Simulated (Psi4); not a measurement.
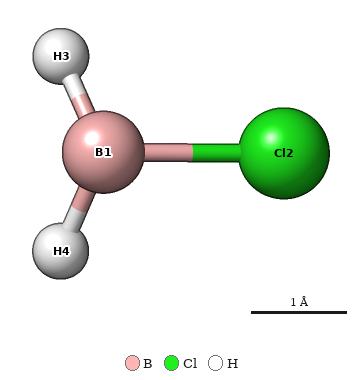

**Figure 1.** The structure as given in the input (ball-and-stick view, seen on its broad side; atoms are numbered from 1 in the order of the input). Bond lengths as drawn: B–Cl 1.92 Å and B–H 1.21 Å.

**Excited-state calculation, with input and output: BH2Cl (charge −1) (part 1 of 2)**

BH2Cl, charge −1, multiplicity 2, SMILES [BH2-]Cl, computed with EOM-CCSD/6-31+G*, UHF (Psi4 1.11).

The geometry comes from this level: GFN2-xTB.

### The input (calc.dat)
```
memory 1.6 GB

molecule {
  -1 2
  B
  Cl 1 R2
  H 1 R3 2 A3
  H 1 R4 3 A4 2 D4

  R2 = 1.923355
  R3 = 1.211691
  A3 = 107.77693
  R4 = 1.211664
  A4 = 115.75059
  D4 = -120.78882
  symmetry c1
  no_reorient
  no_com
}

set {
  basis 6-31+G*
  reference uhf
  scf_type disk_df
  roots_per_irrep [1]
  num_frozen_uocc 1
}

e, wfn = properties('eom-ccsd', properties=['oscillator_strength'], return_wfn=True)
```

Run on 1 thread of Intel Xeon (Granite Rapids), 64 GiB of memory available, shared host.

Launched with:
```bash
psi4 -n 1 calc.dat calc.out
```

### The program's output
```
Psi4 1.11 release

   => Loading Basis Set <=

    Name: 6-31+G*
    Role: ORBITAL
    Keyword: BASIS

         ---------------------------------------------------------
                                   SCF
                              UHF Reference
                        1 Threads,   1525 MiB Core
         ---------------------------------------------------------

  ==> Geometry <==

    Molecular point group: c1
    Full point group: C1

    Geometry (in Angstrom), charge = -1, multiplicity = 2:

       Center              X                  Y                   Z               Mass
    ------------   -----------------  -----------------  -----------------  -----------------
         B           -0.019687142527    -0.010121582515    -1.385814986108    11.009305360000
         CL          -0.019687142527    -0.010121582515     0.537540013892    34.968852682000
         H           -0.019687142527     1.143714083922    -1.755758676877     1.007825032230
         H            0.917837636445    -0.681955638143    -1.757050678639     1.007825032230

  Running in c1 symmetry.

  Rotational constants: A =      6.57241  B =      0.44360  C =      0.42482 [cm^-1]
  Rotational constants: A = 197035.96086  B =  13298.72180  C =  12735.67653 [MHz]
  Nuclear repulsion =   35.018504305484669

  Charge       = -1
  Multiplicity = 2
  Electrons    = 25
  Nalpha       = 13
  Nbeta        = 12

  ==> Algorithm <==

  SCF Algorithm Type is DISK_DF.
  DIIS enabled.
  MOM disabled.
  Fractional occupation disabled.
  Guess Type is SAD.
  Energy threshold   = 1.00e-10
  Density threshold  = 1.00e-10
  Integral threshold = 1.00e-12

  ==> Primary Basis <==

  Basis Set: 6-31+G*
    Blend: 6-31+G*
    Number of shells: 22
    Number of basis functions: 46
    Number of Cartesian functions: 46
    Spherical Harmonics?: false
    Max angular momentum: 2

   => Loading Basis Set <=

    Name: (6-31+G* AUX)
    Role: JKFIT
    Keyword: DF_BASIS_SCF

  ==> Integral Setup <==

  ==> DiskDFJK: Density-Fitted J/K Matrices <==

    J tasked:                  Yes
    K tasked:                  Yes
    wK tasked:                  No
    Integrals threads:           1
    Memory [MiB]:             1144
    Algorithm:                Core
    Integral Cache:           NONE
    Schwarz Cutoff:          1E-12
    Fitting Condition:       1E-10

   => Auxiliary Basis Set <=

  Basis Set: (6-31+G* AUX)
    Blend: HEAVY-AUG-CC-PVDZ-JKFIT
    Number of shells: 86
    Number of basis functions: 301
    Number of Cartesian functions: 301
    Spherical Harmonics?: false
    Max angular momentum: 3

  Minimum eigenvalue in the overlap matrix is 6.0643927038E-03.
  Reciprocal condition number of the overlap matrix is 9.5775081267E-04.
    Using symmetric orthogonalization.

  ==> Pre-Iterations <==

  SCF Guess: Superposition of Atomic Densities via on-the-fly atomic UHF (no occupation information).

   -------------------------
    Irrep   Nso     Nmo
   -------------------------
     A         46      46
   -------------------------
    Total      46      46
   -------------------------

  ==> Iterations <==

                           Total Energy        Delta E     RMS |[F,P]|

   @DF-UHF iter SAD:  -484.58958211461055   -4.84590e+02   0.00000e+00
   @DF-UHF iter   1:  -485.28879550056291   -6.99213e-01   4.70793e-03 DIIS/ADIIS
   @DF-UHF iter   2:  -485.32600034446256   -3.72048e-02   1.65575e-03 DIIS/ADIIS
   @DF-UHF iter   3:  -485.32978382095439   -3.78348e-03   3.68825e-04 DIIS/ADIIS
   @DF-UHF iter   4:  -485.33030722548688   -5.23405e-04   1.25279e-04 DIIS/ADIIS
   @DF-UHF iter   5:  -485.33038375265608   -7.65272e-05   5.07435e-05 DIIS
   @DF-UHF iter   6:  -485.33039851786094   -1.47652e-05   1.87099e-05 DIIS
   @DF-UHF iter   7:  -485.33040049174241   -1.97388e-06   7.36752e-06 DIIS
   @DF-UHF iter   8:  -485.33040079057702   -2.98835e-07   2.77677e-06 DIIS
   @DF-UHF iter   9:  -485.33040083423020   -4.36532e-08   7.73588e-07 DIIS
   @DF-UHF iter  10:  -485.33040083733334   -3.10314e-09   2.00353e-07 DIIS
   @DF-UHF iter  11:  -485.33040083760977   -2.76430e-10   8.51112e-08 DIIS
   @DF-UHF iter  12:  -485.33040083767412   -6.43468e-11   3.45367e-08 DIIS
   @DF-UHF iter  13:  -485.33040083768606   -1.19371e-11   1.22541e-08 DIIS
   @DF-UHF iter  14:  -485.33040083768725   -1.19371e-12   4.00630e-09 DIIS
   @DF-UHF iter  15:  -485.33040083768731   -5.68434e-14   1.50072e-09 DIIS
   @DF-UHF iter  16:  -485.33040083768748   -1.70530e-13   6.05495e-10 DIIS
   @DF-UHF iter  17:  -485.33040083768742    5.68434e-14   2.29075e-10 DIIS
   @DF-UHF iter  18:  -485.33040083768753   -1.13687e-13   8.99752e-11 DIIS
  Energy and wave function converged.

  ==> Post-Iterations <==

   @Spin Contamination Metric:   5.734107027E-03
   @S^2 Expected:                7.500000000E-01
   @S^2 Observed:                7.557341070E-01
   @S   Expected:                5.000000000E-01
   @S   Observed:                5.000000000E-01

    Orbital Energies [Eh]
    ---------------------

    Alpha Occupied:

       1A   -104.581654     2A    -10.315256     3A     -7.783765
       4A     -7.782861     5A     -7.782174     6A     -7.392889
       7A     -0.851858     8A     -0.474003     9A     -0.296453
      10A     -0.275516    11A     -0.248555    12A     -0.202033
      13A     -0.058675

    Alpha Virtual:

      14A      0.201125    15A      0.223388    16A      0.232856
      17A      0.245571    18A      0.295474    19A      0.320745
      20A      0.320931    21A      0.405287    22A      0.469470
      23A      0.517798    24A      0.549581    25A      0.883643
      26A      0.886324    27A      0.909066    28A      0.995903
      29A      1.038292    30A      1.039724    31A      1.107171
      32A      1.147609    33A      1.314302    34A      1.324823
      35A      1.380353    36A      1.386439    37A      1.408350
      38A      1.423116    39A      1.556924    40A      1.837918
      41A      1.843248    42A      2.006768    43A      2.319651
      44A      2.319802    45A      4.022550    46A      4.993204

    Beta Occupied:

       1A   -104.581270     2A    -10.314821     3A     -7.784016
       4A     -7.781934     5A     -7.780985     6A     -7.378174
       7A     -0.846485     8A     -0.433372     9A     -0.288887
      10A     -0.264788    11A     -0.231497    12A     -0.199149

    Beta Virtual:

      13A      0.203008    14A      0.220131    15A      0.227616
      16A      0.235439    17A      0.299042    18A      0.321058
      19A      0.321514    20A      0.392725    21A      0.411081
      22A      0.495318    23A      0.549969    24A      0.564685
      25A      0.895517    26A      0.898652    27A      0.991621
      28A      1.001407    29A      1.040736    30A      1.044645
      31A      1.123172    32A      1.162380    33A      1.317937
      34A      1.341597    35A      1.384727    36A      1.391294
      37A      1.414541    38A      1.446531    39A      1.576340
      40A      1.867397    41A      1.885768    42A      2.056590
      43A      2.335296    44A      2.338363    45A      4.043289
      46A      4.994448

    Final Occupation by Irrep:
              A
    DOCC [    12 ]
    SOCC [     1 ]
    NA   [    13 ]
    NB   [    12 ]

  @DF-UHF Final Energy:  -485.33040083768753

   => Energetics <=

    Nuclear Repulsion Energy =             35.0185043054846687
    One-Electron Energy =                -744.7667420433472216
    Two-Electron Energy =                 224.4178369001750752
    Total Energy =                       -485.3304008376875345

  UHF NO Occupations:
  HONO-2 :   11  A 1.9994085
  HONO-1 :   12  A 1.9984395
  HONO-0 :   13  A 1.0000000
  LUNO+0 :   14  A 0.0015605
  LUNO+1 :   15  A 0.0005915
  LUNO+2 :   16  A 0.0003948
  LUNO+3 :   17  A 0.0003094

Computation Completed

Properties will be evaluated at   0.000000,   0.000000,   0.000000 [a0]

Properties computed using the SCF density matrix

 Multipole Moments:

 ------------------------------------------------------------------------------------
     Multipole            Electronic (a.u.)      Nuclear  (a.u.)        Total (a.u.)
 ------------------------------------------------------------------------------------

 L = 1.  Multiply by 2.5417464519 to convert [e a0] to [Debye]
 Dipole X            :         -0.6797915            0.8787857            0.1989942
 Dipole Y            :         -0.3498821            0.4518026            0.1019205
 Dipole Z            :          3.7227379           -2.4636436            1.2590943
 Magnitude           :                                                    1.2787904

 ------------------------------------------------------------------------------------

	total time  =          0 seconds =       0.00 minutes
 MINTS: Wrapper to libmints.

   Calculation information:
      Number of threads:                 1
      Number of atoms:                   4
      Number of AO shells:              22
      Number of SO shells:              22
      Number of primitives:             54
      Number of atomic orbitals:        46
      Number of basis functions:        46

      Number of irreps:                  1
      Integral cutoff                 1.00e-12
      Number of functions per irrep: [  46 ]

 OEINTS: Overlap, kinetic, potential, dipole, and quadrupole integrals
         stored in file 35.

      Computing two-electron integrals...done
      Computed 247238 non-zero two-electron integrals.
        Stored in file 33.

	Wfn Parameters:
	--------------------
	Wavefunction         = EOM_CCSD
	Number of irreps     = 1
	Number of MOs        = 46
	Number of active MOs = 45
	AO-Basis             = NONE
	Semicanonical        = false
	Reference            = UHF
	Print Level          = 1

	IRREP	# MOs	# FZDC	# DOCC	# SOCC	# VIRT	# FZVR
	-----	-----	------	------	------	------	------
	 A	   46	    0	    12	    1	    32	    1
	Transforming integrals...
	IWL integrals will be deleted.
	(OO|OO)...
	Presorting SO-basis two-electron integrals.
	Sorting File: SO Ints (nn|nn) nbuckets = 1
	Constructing frozen core operators
	Starting AA/AB first half-transformation.
	Sorting AA/AB half-transformed integrals.
	Starting BB first half-transformation.
	Sorting BB half-transformed integrals.
	First half integral transformation complete.
	Starting AA second half-transformation.
	Starting AB second half-transformation.
	Starting BB second half-transformation.
	Two-electron integral transformation complete.
	(OO|OV)...
	Starting AA second half-transformation.
	Starting AB second half-transformation.
	Starting BB second half-transformation.
	Two-electron integral transformation complete.
	(OO|VV)...
	Starting AA second half-transformation.
	Starting AB second half-transformation.
	Starting BB second half-transformation.
	Two-electron integral transformation complete.
	(OV|OO)...
	Starting AA/AB first half-transformation.
	Sorting AA/AB half-transformed integrals.
	Starting BB first half-transformation.
	Sorting BB half-transformed integrals.
	First half integral transformation complete.
	Starting AA second half-transformation.
	Starting AB second half-transformation.
	Starting BB second half-transformation.
	Two-electron integral transformation complete.
	(OV|OV)...
	Starting AA second half-transformation.
	Starting AB second half-transformation.
	Starting BB second half-transformation.
	Two-electron integral transformation complete.
	(OV|VV)...
	Starting AA second half-transformation.
	Starting AB second half-transformation.
	Starting BB second half-transformation.
	Two-electron integral transformation complete.
	(VV|OO)...
	Starting AA/AB first half-transformation.
	Sorting AA/AB half-transformed integrals.
	Starting BB first half-transformation.
	Sorting BB half-transformed integrals.
	First half integral transformation complete.
	Starting AA second half-transformation.
	Starting AB second half-transformation.
	Starting BB second half-transformation.
	Two-electron integral transformation complete.
	(VV|OV)...
	Starting AA second half-transformation.
	Starting AB second half-transformation.
	Starting BB second half-transformation.
	Two-electron integral transformation complete.
	(VV|VV)...
	Starting AA second half-transformation.
	Starting AB second half-transformation.
	Starting BB second half-transformation.
	Two-electron integral transformation complete.
	Frozen core energy     =      0.00000000000000

	Size of irrep 0 of <AB|CD> integrals:      0.246 (MW) /      1.968 (MB)
	Total:                                     0.246 (MW) /      1.968 (MB)

	Size of irrep 0 of <ab|cd> integrals:      0.279 (MW) /      2.230 (MB)
	Total:                                     0.279 (MW) /      2.230 (MB)

	Size of irrep 0 of <Ab|Cd> integrals:      1.115 (MW) /      8.921 (MB)
	Total:                                     1.115 (MW) /      8.921 (MB)

	Size of irrep 0 of <IA|BC> integrals:      0.426 (MW) /      3.408 (MB)
	Total:                                     0.426 (MW) /      3.408 (MB)

	Size of irrep 0 of <ia|bc> integrals:      0.431 (MW) /      3.450 (MB)
	Total:                                     0.431 (MW) /      3.450 (MB)

	Size of irrep 0 of <Ia|Bc> integrals:      0.453 (MW) /      3.624 (MB)
	Total:                                     0.453 (MW) /      3.624 (MB)

	Size of irrep 0 of <iA|bC> integrals:      0.406 (MW) /      3.244 (MB)
	Total:                                     0.406 (MW) /      3.244 (MB)

	Size of irrep 0 of tIjAb amplitudes:       0.165 (MW) /      1.318 (MB)
	Total:                                     0.165 (MW) /      1.318 (MB)

	Nuclear Rep. energy          =     35.01850430548467
	SCF energy                   =   -485.33040083768753
	One-electron energy          =   -744.76674206830876
	Two-electron (AA) energy     =     49.73914788881121
	Two-electron (BB) energy     =     46.41248151976492
	Two-electron (AB) energy     =    128.26615462260938
	Two-electron energy          =    224.41778403118551
	Reference energy             =   -485.33045373163856

	total time  =          1 seconds =       0.02 minutes
            **************************
            *                        *
            *        CCENERGY        *
            *                        *
            **************************

    Nuclear Rep. energy (wfn)     =   35.018504305484669
    SCF energy          (wfn)     = -485.330400837687534
    Reference energy    (file100) = -485.330453731638556

    Input parameters:
    -----------------
    Wave function   =     EOM_CCSD
    Reference wfn   =     UHF
    Brueckner       =     No
    Memory (Mbytes) =     1600.0
    Maxiter         =     50
    R_Convergence   =     1.0e-07
    E_Convergence   =     1.0e-08
    Restart         =     Yes
    DIIS            =     Yes
    AO Basis        =     NONE
    ABCD            =     NEW
    Cache Level     =     2
    Cache Type      =     LRU
    Print Level     =     1
    Num. of threads =     1
    # Amps to Print =     10
    Print MP2 Amps? =     No
    Analyze T2 Amps =     No
    Print Pair Ener =     No
    Local CC        =     No
    SCS-MP2         =     False
    SCSN-MP2        =     False
    SCS-CCSD        =     False

MP2 correlation energy -0.2195627609187375
                Solving CC Amplitude Equations
                ------------------------------
  Iter             Energy              RMS        T1Diag      D1Diag    New D1Diag    D2Diag
  ----     ---------------------    ---------   ----------  ----------  ----------   --------
     0        -0.219562760918737    0.000e+00    0.000000    0.000000    0.000000    0.000000
     1        -0.238025086364618    5.853e-02    0.008094    0.000000    0.000000    0.000000
     2        -0.244982200265485    2.127e-02    0.011084    0.000000    0.000000    0.000000
     3        -0.246023505472317    9.814e-03    0.013102    0.000000    0.000000    0.000000
     4        -0.245944395511751    4.516e-03    0.014297    0.000000    0.000000    0.000000
     5        -0.245946500580641    1.751e-03    0.014737    0.000000    0.000000    0.000000
     6        -0.245957822963122    6.042e-04    0.014820    0.000000    0.000000    0.000000
     7        -0.245961026972747    2.804e-04    0.014846    0.000000    0.000000    0.000000
     8        -0.245961492907953    1.339e-04    0.014854    0.000000    0.000000    0.000000
     9        -0.245960445893662    6.266e-05    0.014855    0.000000    0.000000    0.000000
    10        -0.245960184818524    2.846e-05    0.014855    0.000000    0.000000    0.000000
    11        -0.245960431143422    1.199e-05    0.014855    0.000000    0.000000    0.000000
    12        -0.245960716648351    4.982e-06    0.014855    0.000000    0.000000    0.000000
    13        -0.245960804076320    2.050e-06    0.014855    0.000000    0.000000    0.000000
    14        -0.245960820467403    8.594e-07    0.014855    0.000000    0.000000    0.000000
    15        -0.245960818660465    3.692e-07    0.014855    0.000000    0.000000    0.000000
    16        -0.245960819466002    1.646e-07    0.014855    0.000000    0.000000    0.000000
    17        -0.245960821828406    8.304e-08    0.014855    0.000000    0.000000    0.000000

    Iterations converged.

    Largest TIA Amplitudes:
             12   3        -0.0390261018
             12  10        -0.0111229811
              9   8        -0.0100697389
              8   2        -0.0076887540
              8   9         0.0075814653
             12  13         0.0073755633
              9   1        -0.0068132403
             10   6         0.0067030767
             11   5        -0.0064258727
             11  16         0.0061809414

    Largest Tia Amplitudes:
             10   7         0.0249785154
             10   1         0.0167073292
              9   9        -0.0156669223
              8  10         0.0124993416
              7  11         0.0123185981
              7   7         0.0110576222
             10   8         0.0100172009
              9   2        -0.0086218190
              7   9         0.0081011515
              9  13         0.0080918955
```

Timing: the Psi4 run behind this (4 atoms in its input) took 13 s (wall time) on one thread of Intel Xeon 6975P-C (Granite Rapids). The machine was shared with other jobs.
